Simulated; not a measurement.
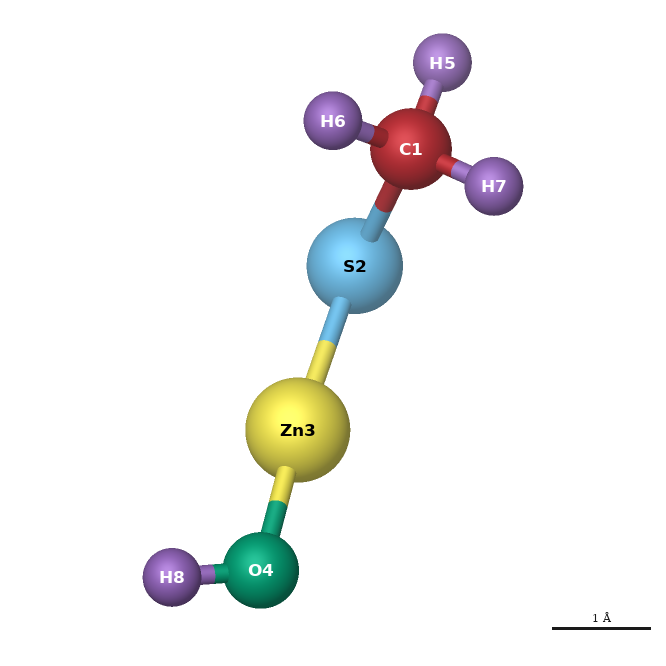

Orthographic view with a scale bar. Computed geometry: PBE0-D4/def2-TZVP optimisation. No frequency run is at hand to confirm it as a minimum.

Write Cartesian coordinates in Å in the frame of the picture: x to the right, y up, z towards the viewer, origin at the mean of the atomic positions.

```xyz
8
CH4OSZn
C    0.67   1.50  -0.19
S    0.09   0.30  -1.44
Zn  -0.49  -1.38  -0.24
O   -0.87  -2.82   0.73
H    0.99   2.38  -0.74
H   -0.13   1.79   0.49
H    1.52   1.11   0.37
H   -1.78  -2.89   1.03
```

The PBE0-D4/def2-TZVP relaxation behind this (8 atoms in its input) took 35 s on 4 threads of Intel Xeon Platinum 8488C. The host was shared with other jobs. The program was a development build.
